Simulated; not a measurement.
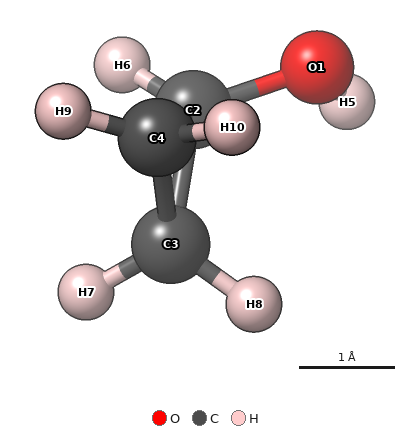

Figure 1. The structure as given in the input (ball-and-stick view, seen at a tilt; atoms are numbered from 1 in the order of the input).

## Single-point calculation, with input and output: C₃H₆O

The run: single-point calculation of C₃H₆O, SMILES OC1CC1. Method and program: MP2/aug-cc-pVDZ, RHF.

The geometry comes from this level: PBE0-D4/def2-TZVP.

### Input
```yaml
crystal:
  periodic: [false, false, false]
  atoms:
    - {symbol: O, position_ang: [-0.629730, 1.024550, -1.228680]}
    - {symbol: C, position_ang: [-0.551460, 0.357980, -0.008220]}
    - {symbol: C, position_ang: [0.184610, -0.941840, 0.071850]}
    - {symbol: C, position_ang: [0.787530, 0.320620, 0.629880]}
    - {symbol: H, position_ang: [-1.263000, 0.560590, -1.782990]}
    - {symbol: H, position_ang: [-1.414620, 0.488780, 0.641340]}
    - {symbol: H, position_ang: [-0.170770, -1.699780, 0.759090]}
    - {symbol: H, position_ang: [0.608360, -1.318730, -0.850920]}
    - {symbol: H, position_ang: [0.854450, 0.438620, 1.703810]}
    - {symbol: H, position_ang: [1.594630, 0.769200, 0.064850]}
basis:
  gaussian:
    orbitals: aug-cc-pVDZ
correlation:
  method: mp2
scf:
  lower_state_search: light
output:
  orbitals: {seedname: orbitals}
```

Machine: 1 thread of Arm Neoverse V2, 24 GiB of memory available, shared host.

Launch command:
```bash
dft run input.yaml --threads 1 --pin off --max-ram 3480MiB --events-out events.jsonl --progress --plain --runs-dir runs
```

### Log
```
Functional definition: HF
  name "HF"
  exchange = exact_x
  correlation = 0
1437 factors; integrals over basis functions are off by at most 5.4e-4 eV
mean field evaluation 1: about -5219.0940 eV, gradient 4.0e1 eV
mean field evaluation 2: about -5219.0944 eV, gradient 4.0e1 eV
mean field evaluation 4: about -5222.9127 eV, gradient 3.6e0 eV
mean field evaluation 8: about -5222.9546 eV, gradient 2.2e-4 eV
mean field -5222.95455983 eV, -191.9400398281 hartree, gradient 2.7e-6 eV, S^2 0.000000; 0 other end points of the search recorded, 0 dependent functions left out
4 core orbitals not correlated: weight in the atoms' cores, before any rotation towards them, 1.000 or more for the frozen orbitals, at most 0.000 for the correlated occupied ones
reference -5222.95455983 eV, -191.9400398281 hartree; 12, 12 occupied and 130, 130 virtual orbitals, 1437 factors
second order -17.20829882 eV of doubles, -0.00000000 eV of singles
Total energy: -5240.16285865 eV, -192.5724331455 hartree
```

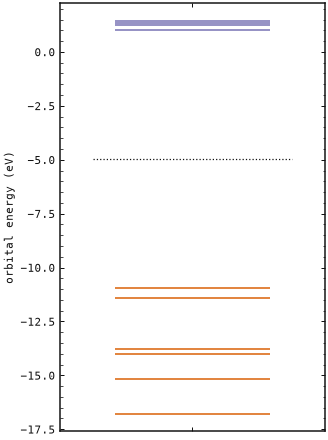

Figure 2. Orbital energies near the frontier (SCF reference); the dotted line parts filled from empty levels, and levels within 0.02 eV of each other stand side by side. Highest filled −10.96 eV, lowest empty 1.01 eV, 11.97 eV apart.

### Summary

- outcome: converged
- total energy: −192.572433 hartree
- SCF energy: −191.940040 hartree
- MP2 energy: −192.572433 hartree
- correlation energy: −0.632393 hartree
- basis functions: 146
- SCF solution under orbital rotations: stable
- HOMO of the SCF reference: −10.96 eV
- LUMO of the SCF reference: 1.01 eV
- wall time: 3.6 s
- peak memory: 0.29 GiB
